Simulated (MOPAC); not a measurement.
# C6H9ClO2Si (SMILES C=C[Si]1(CCl)OC=CCO1): a chain of runs

Aim: a geometry optimisation (singlet C6H9ClO2Si, PM6-D3), then vibrational wavenumbers (singlet C6H9ClO2Si, PM6-D3), then the charge distribution (singlet C6H9ClO2Si, PM6-D3), then the vertical excitations (singlet C6H9ClO2Si, INDO/S(14 orbitals)), then the energy (triplet C6H9ClO2Si, PM6-D3), then a geometry optimisation (triplet C6H9ClO2Si, PM6-D3) of C6H9ClO2Si. 

The results are computed with MOPAC 23.2.5.

3 further runs of the same task are left out: 1 that didn't finish, 2 set aside as unsound or not needed.

## (1) The system as given

C6H9ClO2Si has 19 atoms, charge 0, and is taken as a singlet. SMILES: `C=C[Si]1(CCl)OC=CCO1`. The shape comes from a force field and isn't a relaxed structure. This is one conformer, not always the lowest. The run starts from this shape.

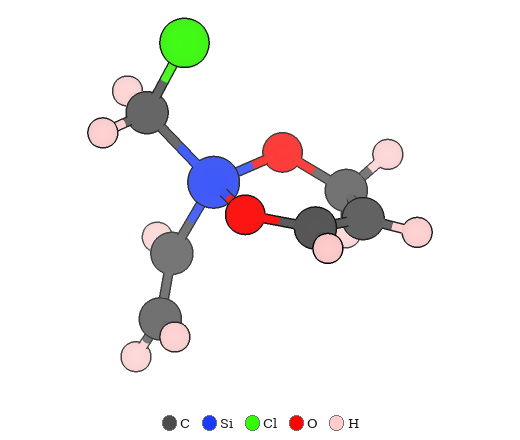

Viewed from a chosen angle; carbon dark grey, silicon blue, chlorine green, oxygen red, hydrogen pink.

## (2) A geometry optimisation at PM6-D3 (COSMO methanol) (run 1)

mol.mop reads:

```
PM6-D3 CYCLES=300 LBFGS EPS=32.6 GNORM=0.1 THREADS=1 AUX(PRECISION=6)
C6H9ClO2Si

C     0.000000  0    0.000000  0    0.000000  0   0   0   0
C     1.339504  1    0.000000  0    0.000000  0   1   0   0
Si    1.870587  1  126.159180  1    0.000000  0   2   1   0
C     1.871007  1  108.429340  1 -114.555800  1   3   2   1
Cl    1.779866  1  110.308980  1 -179.217560  1   4   3   2
O     1.678907  1  109.957560  1    7.837360  1   3   2   1
C     1.372942  1  119.248070  1  101.238910  1   6   3   2
C     1.339803  1  125.909080  1   -1.417860  1   7   6   3
C     1.501305  1  123.747550  1    1.021130  1   8   7   6
O     1.424322  1  114.555370  1   20.557050  1   9   8   7
H     1.087409  1  122.357410  1    0.015620  1   1   2   3
H     1.086371  1  117.001300  1  179.567200  1   1  11   2
H     1.084328  1  120.539500  1   -0.183650  1   2   1  12
H     1.093590  1  107.677950  1 -121.559260  1   4   5   3
H     1.093566  1  108.550170  1  116.315950  1   4  14   5
H     1.083460  1  123.442480  1  179.941680  1   7   8   9
H     1.085923  1  119.279370  1    0.747000  1   8   7  16
H     1.095851  1  106.594640  1 -159.812740  1   9  10   3
H     1.096847  1  107.025100  1  117.248160  1   9  18  10
```

On the command line:

```
mopac mol.mop
```

mol.out:

```text
MOPAC v23.2.5
PM6-D3 CALCULATION RESULTS

 *  PM6-D3     - CORRECT DISPERSION USING D3 METHOD
 *  EPS=32.6   - USE COSMO IMPLICIT SOLVATION MODEL
 *  LBFGS      - USE THE LBFGS GEOMETRY OPTIMIZER
 *  THREADS=1  - MULTI-THREADING NOT USED
 *  CYCLES=    - DO A MAXIMUM OF 300 STEPS
 *  GNORM      - EXIT WHEN GRADIENT NORM DROPS BELOW 0.100
 *  AUX        - OUTPUT AUXILIARY INFORMATION
PM6-D3 CYCLES=300 LBFGS EPS=32.6 GNORM=0.1 THREADS=1 AUX(PRECISION=6)
 C6H9ClO2Si

  ATOM    CHEMICAL      BOND LENGTH      BOND ANGLE     TWIST ANGLE
 NUMBER    SYMBOL       (ANGSTROMS)      (DEGREES)       (DEGREES)
   (I)                     NA:I           NB:NA:I       NC:NB:NA:I       NA    NB    NC
     1       C          0.00000000       0.0000000       0.0000000        0     0     0
     2       C          1.33950400  *    0.0000000       0.0000000        1     0     0
     3      Si          1.87058700  *  126.1591800  *    0.0000000        2     1     0
     4       C          1.87100700  *  108.4293400  * -114.5558000  *     3     2     1
     5      Cl          1.77986600  *  110.3089800  * -179.2175600  *     4     3     2
     6       O          1.67890700  *  109.9575600  *    7.8373600  *     3     2     1
     7       C          1.37294200  *  119.2480700  *  101.2389100  *     6     3     2
     8       C          1.33980300  *  125.9090800  *   -1.4178600  *     7     6     3
     9       C          1.50130500  *  123.7475500  *    1.0211300  *     8     7     6
    10       O          1.42432200  *  114.5553700  *   20.5570500  *     9     8     7
    11       H          1.08740900  *  122.3574100  *    0.0156200  *     1     2     3
    12       H          1.08637100  *  117.0013000  *  179.5672000  *     1    11     2
    13       H          1.08432800  *  120.5395000  *   -0.1836500  *     2     1    12
    14       H          1.09359000  *  107.6779500  * -121.5592600  *     4     5     3
    15       H          1.09356600  *  108.5501700  *  116.3159500  *     4    14     5
    16       H          1.08346000  *  123.4424800  *  179.9416800  *     7     8     9
    17       H          1.08592300  *  119.2793700  *    0.7470000  *     8     7    16
    18       H          1.09585100  *  106.5946400  * -159.8127400  *     9    10     3
    19       H          1.09684700  *  107.0251000  *  117.2481600  *     9    18    10

          CARTESIAN COORDINATES

    NO.       ATOM           X           Y           Z

     1         C          0.0000      0.0000      0.0000
     2         C          1.3395      0.0000      0.0000
     3        Si          2.4432      1.5103      0.0000
     4         C          3.3878      1.5526     -1.6145
     5        Cl          4.4737      2.9622     -1.6582
     6         O          1.5191      2.8954      0.2152
     7         C          1.4725      3.4848      1.4543
     8         C          2.0883      3.0422      2.5587
     9         C          2.9573      1.8185      2.5955
    10         O          3.4617      1.4124      1.3269
    11         H         -0.5820      0.9186     -0.0003
    12         H         -0.5537     -0.9347      0.0076
    13         H          1.8905     -0.9338      0.0106
    14         H          4.0021      0.6562     -1.7377
    15         H          2.7091      1.6294     -2.4686
    16         H          0.8456      4.3683      1.4336
    17         H          1.9533      3.5785      3.4933
    18         H          3.8286      2.0294      3.2258
    19         H          2.4180      0.9848      3.0616

           Empirical Formula: C6 H9 O2 Si Cl  =    19 atoms

      MOLECULAR POINT GROUP   :   C1

      RHF CALCULATION, NO. OF DOUBLY OCCUPIED LEVELS = 28

          Geometry optimization using L-BFGS
 CYCLE:     1 TIME:   0.039 TIME LEFT:  2.00D  GRAD.:    59.253 HEAT: -119.9263
 CYCLE:     2 TIME:   0.016 TIME LEFT:  2.00D  GRAD.:    58.608 HEAT: -119.9617
 CYCLE:     3 TIME:   0.020 TIME LEFT:  2.00D  GRAD.:    34.846 HEAT: -122.8382
 CYCLE:     4 TIME:   0.020 TIME LEFT:  2.00D  GRAD.:    58.891 HEAT: -119.9624
 CYCLE:     5 TIME:   0.020 TIME LEFT:  2.00D  GRAD.:    35.101 HEAT: -122.8397
 CYCLE:     6 TIME:   0.020 TIME LEFT:  2.00D  GRAD.:    23.028 HEAT: -123.5786
 CYCLE:     7 TIME:   0.020 TIME LEFT:  2.00D  GRAD.:    19.307 HEAT: -123.9710
 CYCLE:     8 TIME:   0.020 TIME LEFT:  2.00D  GRAD.:    47.649 HEAT: -124.2601
 CYCLE:     9 TIME:   0.020 TIME LEFT:  2.00D  GRAD.:    16.640 HEAT: -124.4530
 CYCLE:    10 TIME:   0.016 TIME LEFT:  2.00D  GRAD.:    13.093 HEAT: -124.5052
[... 153 lines of further cycles ...]
 CYCLE:   164 TIME:   0.020 TIME LEFT:  2.00D  GRAD.:     0.375 HEAT: -126.7665
 CYCLE:   165 TIME:   0.020 TIME LEFT:  2.00D  GRAD.:     4.815 HEAT: -126.7678
 CYCLE:   166 TIME:   0.016 TIME LEFT:  2.00D  GRAD.:     6.849 HEAT: -126.7400
 CYCLE:   167 TIME:   0.020 TIME LEFT:  2.00D  GRAD.:     4.539 HEAT: -126.7439
 CYCLE:   168 TIME:   0.020 TIME LEFT:  2.00D  GRAD.:     6.680 HEAT: -126.7418
 CYCLE:   169 TIME:   0.016 TIME LEFT:  2.00D  GRAD.:     1.653 HEAT: -126.7522
 CYCLE:   170 TIME:   0.023 TIME LEFT:  2.00D  GRAD.:     1.436 HEAT: -126.7437
 CYCLE:   171 TIME:   0.020 TIME LEFT:  2.00D  GRAD.:    11.849 HEAT: -126.7481
 CYCLE:   172 TIME:   0.016 TIME LEFT:  2.00D  GRAD.:    11.782 HEAT: -126.7405
 CYCLE:   173 TIME:   0.020 TIME LEFT:  2.00D  GRAD.:     0.337 HEAT: -126.7511

           HEAT OF FORMATION IS ESSENTIALLY STATIONARY

          CURRENT BEST VALUE OF HEAT OF FORMATION =   -126.782765

 PM6-D3 CYCLES=300 LBFGS EPS=32.6 GNORM=0.1 THREADS=1 AUX(PRECISION=6)
 C6H9ClO2Si

  C     0.00000000 +0    0.0000000 +0    0.0000000 +0     0     0     0
  C     1.33247693 +1    0.0000000 +0    0.0000000 +0     1     0     0
 Si     1.82372853 +1  127.1714376 +1    0.0000000 +0     2     1     0
  C     1.85805029 +1  108.4256147 +1 -127.5320527 +1     3     2     1
 Cl     1.80527603 +1  112.2717634 +1  179.4037354 +1     4     3     2
  O     1.69034302 +1  113.5267592 +1   -5.0152986 +1     3     2     1
  C     1.37101215 +1  125.4077360 +1  122.8726684 +1     6     3     2
  C     1.34122264 +1  123.1740455 +1   -0.6953159 +1     7     6     3
  C     1.49879367 +1  126.1212677 +1    0.1922644 +1     8     7     6
  O     1.43789683 +1  112.4930668 +1   -3.2218954 +1     9     8     7
  H     1.08605879 +1  124.4808277 +1   -1.7160846 +1     1     2     3
  H     1.08641069 +1  112.4138853 +1  179.7895908 +1     1    11     2
  H     1.10803734 +1  120.6567998 +1   -0.3573013 +1     2     1    12
  H     1.11562601 +1  107.9502835 +1 -122.5917278 +1     4     5     3
  H     1.11715521 +1  107.2816830 +1  116.1749762 +1     4    14     5
  H     1.09084142 +1  127.6719043 +1  179.9612846 +1     7     8     9
  H     1.09397580 +1  120.1119010 +1   -0.0537955 +1     8     7    16
  H     1.11197884 +1  105.1008131 +1 -114.2566747 +1     9    10     3
  H     1.11162963 +1  110.4808171 +1  112.3493411 +1     9    18    10

 -------------------------------------------------------------------------------
 PM6-D3 CYCLES=300 LBFGS EPS=32.6 GNORM=0.1 THREADS=1 AUX(PRECISION=6)
 C6H9ClO2Si

     HERBERTS TEST WAS SATISFIED IN BFGS
     SCF FIELD WAS ACHIEVED

                              PM6-D3 CALCULATION

          FINAL HEAT OF FORMATION =       -126.78277 KCAL/MOL =    -530.45909 KJ/MOL
          VAN DER WAALS AREA      =        192.88 SQUARE ANGSTROMS

          DIELECTRIC ENERGY       =         -0.35898 EV
          COSMO AREA              =        192.88 SQUARE ANGSTROMS
          COSMO VOLUME            =        202.25 CUBIC ANGSTROMS

          GRADIENT NORM           =          0.22969          =       0.05270 PER ATOM
          IONIZATION POTENTIAL    =          9.661180 EV
          HOMO LUMO ENERGIES (EV) =         -9.661 -0.127
          NO. OF FILLED LEVELS    =         28
          MOLECULAR WEIGHT        =        176.6744         POINT GROUP:  C1

          MOLECULAR DIMENSIONS (Angstroms)

            Atom       Atom       Distance
            H    17    H    12     6.94542
           Cl     5    H    19     5.09897
            H    14    H    16     4.51283

          SCF CALCULATIONS        =        176

          WALL-CLOCK TIME         =      3.262 SECONDS
          COMPUTATION TIME        =      3.261 SECONDS

  ATOM    CHEMICAL      BOND LENGTH      BOND ANGLE     TWIST ANGLE
 NUMBER    SYMBOL       (ANGSTROMS)      (DEGREES)       (DEGREES)
   (I)                     NA:I           NB:NA:I       NC:NB:NA:I       NA    NB    NC
     1       C          0.00000000       0.0000000       0.0000000        0     0     0
     2       C          1.33247693  *    0.0000000       0.0000000        1     0     0
     3      Si          1.82372853  *  127.1714376  *    0.0000000        2     1     0
     4       C          1.85805029  *  108.4256147  * -127.5320527  *     3     2     1
     5      Cl          1.80527603  *  112.2717634  *  179.4037354  *     4     3     2
     6       O          1.69034302  *  113.5267592  *   -5.0152986  *     3     2     1
     7       C          1.37101215  *  125.4077360  *  122.8726684  *     6     3     2
     8       C          1.34122264  *  123.1740455  *   -0.6953159  *     7     6     3
     9       C          1.49879367  *  126.1212677  *    0.1922644  *     8     7     6
    10       O          1.43789683  *  112.4930668  *   -3.2218954  *     9     8     7
    11       H          1.08605879  *  124.4808277  *   -1.7160846  *     1     2     3
    12       H          1.08641069  *  112.4138853  *  179.7895908  *     1    11     2
    13       H          1.10803734  *  120.6567998  *   -0.3573013  *     2     1    12
    14       H          1.11562601  *  107.9502835  * -122.5917278  *     4     5     3
    15       H          1.11715521  *  107.2816830  *  116.1749762  *     4    14     5
    16       H          1.09084142  *  127.6719043  *  179.9612846  *     7     8     9
    17       H          1.09397580  *  120.1119010  *   -0.0537955  *     8     7    16
    18       H          1.11197884  *  105.1008131  * -114.2566747  *     9    10     3
    19       H          1.11162963  *  110.4808171  *  112.3493411  *     9    18    10

                             CARTESIAN COORDINATES

   1    C        0.000000000     0.000000000     0.000000000
   2    C        1.332476933     0.000000000     0.000000000
   3   Si        2.434377294     1.453203824     0.000000000
   4    C        3.644934011     1.272311284    -1.397920319
   5   Cl        4.780987924     2.671250323    -1.504562836
   6    O        1.611834847     2.923688843    -0.135488927
   7    C        1.688093871     3.961691313     0.756929000
   8    C        2.433014491     3.918134277     1.871412838
   9    C        3.286015580     2.770170200     2.319687400
  10    O        3.180057745     1.632396506     1.446880857
  11    H       -0.614850936     0.894853753     0.026810075
  12    H       -0.593369405    -0.909750276    -0.023566475
  13    H        1.897459033    -0.952990437    -0.018740549
  14    H        4.252629140     0.343992026    -1.281509937
  15    H        3.101764196     1.193559066    -2.370957014
  16    H        1.059007253     4.781353787     0.407159839
  17    H        2.454852360     4.775293168     2.550813166
  18    H        4.366281506     3.033830414     2.322090109
  19    H        2.976449260     2.389039523     3.316998050

           Empirical Formula: C6 H9 O2 Si Cl  =    19 atoms

      MOLECULAR POINT GROUP   :   C1

                  EIGENVALUES
 -30.95543 -29.45385 -27.04508 -26.87421 -26.59780 -24.50455 -23.86245 -21.23208
 -19.94858 -17.46394 -17.31206 -16.36117 -16.11379 -15.30508 -14.97981 -14.59873
 -14.43801 -14.10910 -13.73821 -13.12473 -12.61127 -11.88735 -11.60518 -10.96476
 -10.78448 -10.58406  -9.93621  -9.66118  -0.12719   0.41957   0.44869   0.62072
   1.09605   1.51760   1.94198   2.23821   2.32867   2.68054   3.57247   3.89660
   4.02878   4.48776   4.94566   5.11048   5.37924   5.40613   5.63980   5.65131
   5.72229   5.90288   6.01872   6.07421   6.30377   6.52804  89.59169  89.60121
  89.68987  90.03868  90.04267

              NET ATOMIC CHARGES AND DIPOLE CONTRIBUTIONS

  ATOM NO.   TYPE          CHARGE      No. of ELECS.   s-Pop       p-Pop       d-Pop
    1          C          -0.230129        4.2301     1.12394     3.10619
    2          C          -0.278400        4.2784     1.11594     3.16246
    3         Si           0.558272        3.4417     0.99828     1.30736     1.13609
    4          C          -0.328614        4.3286     1.11884     3.20977
    5         Cl          -0.194127        7.1941     1.98986     5.19833     0.00594
    6          O          -0.472110        6.4721     1.70543     4.76668
    7          C           0.240135        3.7599     1.10809     2.65177
    8          C          -0.438977        4.4390     1.12440     3.31458
    9          C           0.132131        3.8679     1.09447     2.77340
   10          O          -0.501466        6.5015     1.68828     4.81318
   11          H           0.151321        0.8487     0.84868
   12          H           0.145489        0.8545     0.85451
   13          H           0.170456        0.8295     0.82954
   14          H           0.191785        0.8082     0.80821
   15          H           0.193711        0.8063     0.80629
   16          H           0.169056        0.8309     0.83094
   17          H           0.200642        0.7994     0.79936
   18          H           0.145272        0.8547     0.85473
   19          H           0.145550        0.8544     0.85445
 DIPOLE           X         Y         Z       TOTAL
 POINT-CHG.    -2.029    -0.164     2.160     2.968
 HYBRID         0.167    -0.225    -0.559     0.625
 SUM           -1.861    -0.389     1.601     2.486

          ATOMIC ORBITAL ELECTRON POPULATIONS

     Atom    s        px        py        pz      x^2-y^2     xz        z^2       yz        xy
    1  C   1.12394   1.03084   1.13859   0.93677
    2  C   1.11594   1.02091   1.14779   0.99376
    3 Si   0.99828   0.46156   0.43247   0.41333   0.17777   0.26465   0.27771   0.14647   0.26950
    4  C   1.11884   1.04664   0.95373   1.20940
    5 Cl   1.98986   1.67309   1.53768   1.98755   0.00129   0.00066   0.00091   0.00065   0.00244
    6  O   1.70543   1.73350   1.44169   1.59149
    7  C   1.10809   0.94996   0.84605   0.85576
    8  C   1.12440   1.11840   1.10788   1.08830
    9  C   1.09447   1.06368   0.78821   0.92151
   10  O   1.68828   1.75243   1.52153   1.53923
   11  H   0.84868
   12  H   0.85451
   13  H   0.82954
   14  H   0.80821
   15  H   0.80629
   16  H   0.83094
   17  H   0.79936
   18  H   0.85473
   19  H   0.85445

 *                    *
 * JOB ENDED NORMALLY *
 *                    *

 TOTAL JOB TIME:             3.27 SECONDS

 == MOPAC DONE ==
```

Wall time 3.6 s (1 thread of Arm Neoverse N1, shared host).

Steps, from the record of the run:

```
step  energy from the first frame kept (eV)
   0                                 0.0000
   7                                -0.1879
  14                                -0.2396
  21                                -0.2720
  28                                -0.2837
  35                                -0.2875
  42                                -0.2942
  49                                -0.2953
  56                                -0.2954
  63                                -0.2945
  70                                -0.2950
  77                                -0.2950
  84                                -0.2953
  91                                -0.2964
  98                                -0.2966
 105                                -0.2964
 112                                -0.2966
 119                                -0.2966
 126                                -0.2964
 133                                -0.2971
 140                                -0.2970
 147                                -0.2973
 154                                -0.2971
 161                                -0.2968
 168                                -0.2960
 172                                -0.2960
```

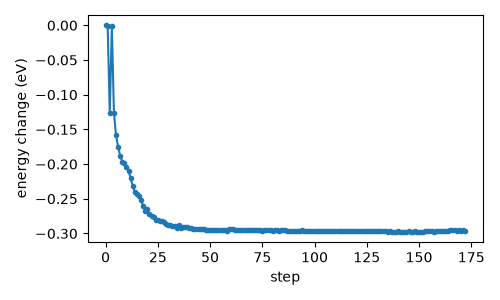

Energy along the run.

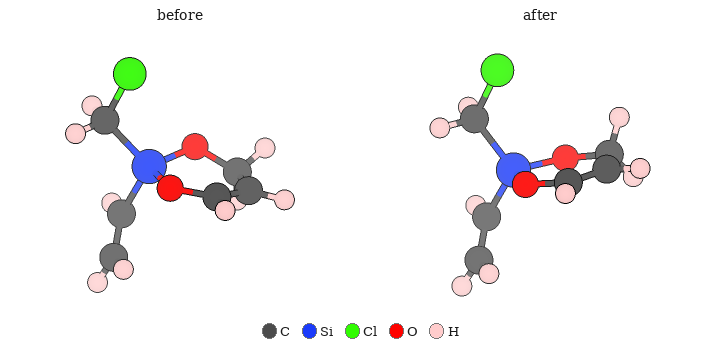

Before and after, at one scale.

After the run. Some bond lengths: C1–C2 1.332 Å, C2–Si3 1.824 Å, Si3–C4 1.858 Å, C4–Cl5 1.805 Å, Si3–O6 1.690 Å, O6–C7 1.371 Å, C7–C8 1.341 Å, C8–C9 1.499 Å, Si3–O10 1.638 Å, C9–O10 1.438 Å, C1–H11 1.086 Å, C1–H12 1.086 Å, C2–H13 1.108 Å, C4–H14 1.116 Å, C4–H15 1.117 Å, C7–H16 1.091 Å. Some angles: C1–C2–Si3 127.2°, C2–Si3–C4 108.4°, C2–Si3–O6 113.5°, C2–Si3–O10 111.2°, C4–Si3–O6 110.0°, C4–Si3–O10 112.3°, O6–Si3–O10 101.4°, Si3–C4–Cl5 112.3°, Si3–O6–C7 125.4°, O6–C7–C8 123.2°.

## (3) Vibrational wavenumbers at PM6-D3 (COSMO methanol) (run 2)

c6h9clo2si.mop reads:

```
EPS=32.6 ISOTOPE SINGLET FORCE THERMO(100,1000,300) PM6-D3 THREADS=1 AUX(PRECISION=6)
PM6-D3 frequencies
C=C[Si]1(CCl)OC=CCO1
C      0.000000 +1     0.000000 +1     0.000000 +1
C      1.332477 +1     0.000000 +1     0.000000 +1
Si     2.434377 +1     1.453204 +1     0.000000 +1
C      3.644934 +1     1.272311 +1    -1.397920 +1
Cl     4.780988 +1     2.671250 +1    -1.504563 +1
O      1.611835 +1     2.923689 +1    -0.135489 +1
C      1.688094 +1     3.961691 +1     0.756929 +1
C      2.433014 +1     3.918134 +1     1.871413 +1
C      3.286016 +1     2.770170 +1     2.319687 +1
O      3.180058 +1     1.632397 +1     1.446881 +1
H     -0.614851 +1     0.894854 +1     0.026810 +1
H     -0.593369 +1    -0.909750 +1    -0.023566 +1
H      1.897459 +1    -0.952990 +1    -0.018741 +1
H      4.252629 +1     0.343992 +1    -1.281510 +1
H      3.101764 +1     1.193559 +1    -2.370957 +1
H      1.059007 +1     4.781354 +1     0.407160 +1
H      2.454852 +1     4.775293 +1     2.550813 +1
H      4.366282 +1     3.033830 +1     2.322090 +1
H      2.976449 +1     2.389040 +1     3.316998 +1
```

On the command line:

```
mopac c6h9clo2si.mop
```

c6h9clo2si.out, cut to the lines that bear on the results:

```text
MOPAC v23.2.5
PM6-D3 CALCULATION RESULTS
[...]
           Empirical Formula: C6 H9 O2 Si Cl  =    19 atoms
      MOLECULAR POINT GROUP   :   C1
[...]
 DIPOLE           X         Y         Z       TOTAL
 POINT-CHG.    -2.029    -0.164     2.160     2.968
 HYBRID         0.167    -0.225    -0.559     0.625
 SUM           -1.861    -0.389     1.601     2.486
          GRADIENT NORM =   0.97125
[...]
          ZERO POINT ENERGY      80.681 KCAL/MOL
[...]
 FREQUENCY            26.63         C  4 -- Cl 5         +14.9% (999.0%)      0.0%
[...]
 FREQUENCY            33.91         C  8 -- C  9         +14.0% (986.0%)      0.0%
[...]
 FREQUENCY          2704.78         C  1 -- H 12         +43.6% ( 67.5%)     98.4%
[...]
 FREQUENCY          2710.05         C  7 -- H 16         +78.5% ( 90.2%)    100.0%
[...]
 FREQUENCY          2731.26         C  8 -- H 17         +79.7% ( 90.1%)     99.9%
[...]
 FREQUENCY          2761.52         C  1 -- H 11         +50.9% ( 71.0%)     95.2%
[...]
 * JOB ENDED NORMALLY *
[...]
```

Run time: 3.3 s. Hardware: 1 thread of Arm Neoverse N1, shared host.

(Continued in part 2 of 4.)
